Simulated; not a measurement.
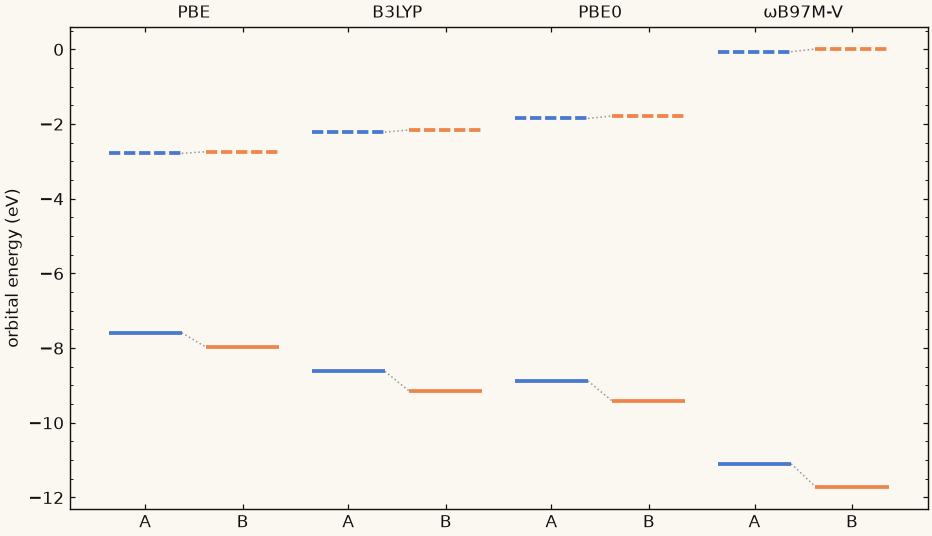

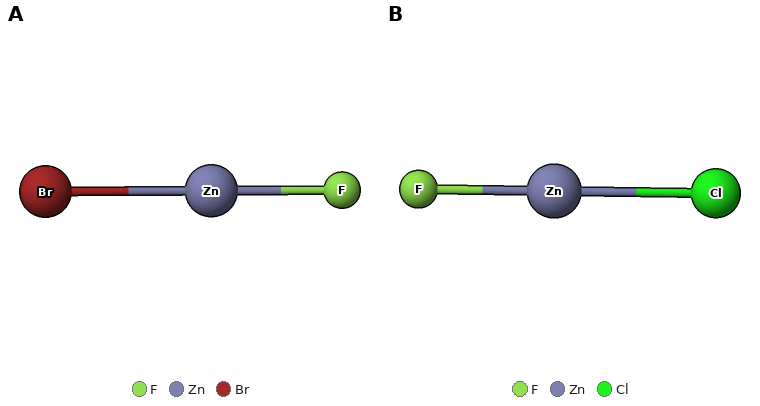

One change: A, ZnBrF (SMILES [F][Zn][Br]), becomes B, ZnClF (SMILES [F][Zn][Cl]). Br on Zn is replaced by Cl. HOMO (solid) and LUMO (dashed) computed in def2-TZVPP at PBE0-D4/def2-TZVP geometries, both minima by their frequencies, gas phase. Empty levels above zero depend strongly on the basis.

Question: What does the change do to HOMO and LUMO?

Answer: PBE: the HOMO falls by 0.39 eV, the LUMO rises by 0.04 eV, and the separation goes from 4.80 to 5.24 eV. B3LYP: the HOMO falls by 0.53 eV, the LUMO rises by 0.06 eV, and the separation goes from 6.41 to 6.99 eV. PBE0: the HOMO falls by 0.54 eV, the LUMO rises by 0.07 eV, and the separation goes from 7.03 to 7.64 eV. ωB97M-V: the HOMO falls by 0.62 eV, the LUMO rises by 0.07 eV, and the separation goes from 11.03 to 11.72 eV.

Question: Do the functionals agree on the effect?

Answer: They agree on the direction for both levels; the HOMO shift lies between −0.62 and −0.39 eV and the LUMO shift between 0.04 and 0.07 eV, while the separations themselves differ by up to 6.5 eV between functionals.
